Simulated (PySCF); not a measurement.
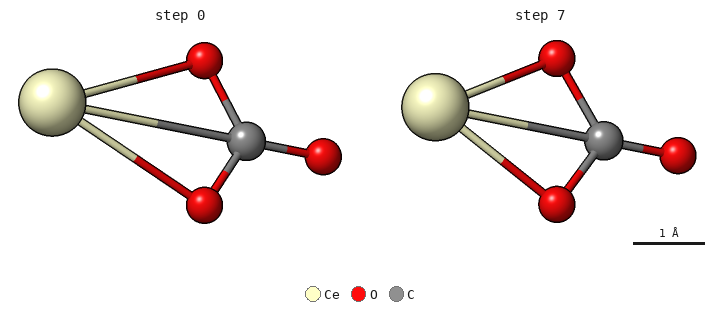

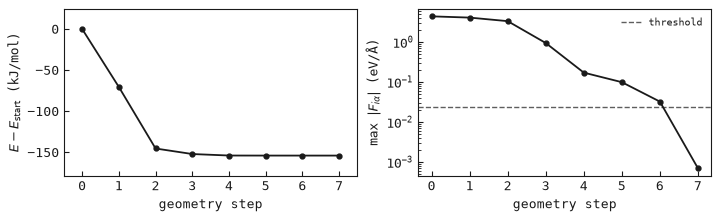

First and last geometry of a relaxation of CeCO3, with the history of the run. Style: ball-and-stick. Shown from a free direction.

These are results of RKS PBE0, Ce lcecp-0-SVP with ECP48, O def2-SVP, C def2-SVP; non-relativistic Hamiltonian with scalar-relativistic core potentials; density fitting (PySCF), not measurements. (symmetry kept (C2v))

Did the run converge, and what did it change?

It converged. After 7 geometry steps the energy has fallen by 154.0 kJ/mol. Largest force component: 4.4 eV/Å at the start, 0.0007 eV/Å at the end. The largest move after the best rigid fit is that of the Ce atom, 0.38 Å. Largest moves by element: Ce 0.38 Å, O 0.12 Å, C 0.04 Å. Near-neighbour distances that change, for instance: Ce–O 2.708 → 2.264 Å, C–Ce 3.154 → 2.737 Å, C–O 1.293 → 1.347 Å, C–O 1.250 → 1.204 Å. Bond angles that change, for instance: O–Ce–O 47.9° → 58.7°, O–C–O 116.6° → 110.9°, O–Ce–C 24.0° → 29.3°.

Timing: the PySCF run behind this (5 atoms in its input) took 21 s of wall time on 2 threads of Arm Neoverse V2. The host was shared, so the time is rough.
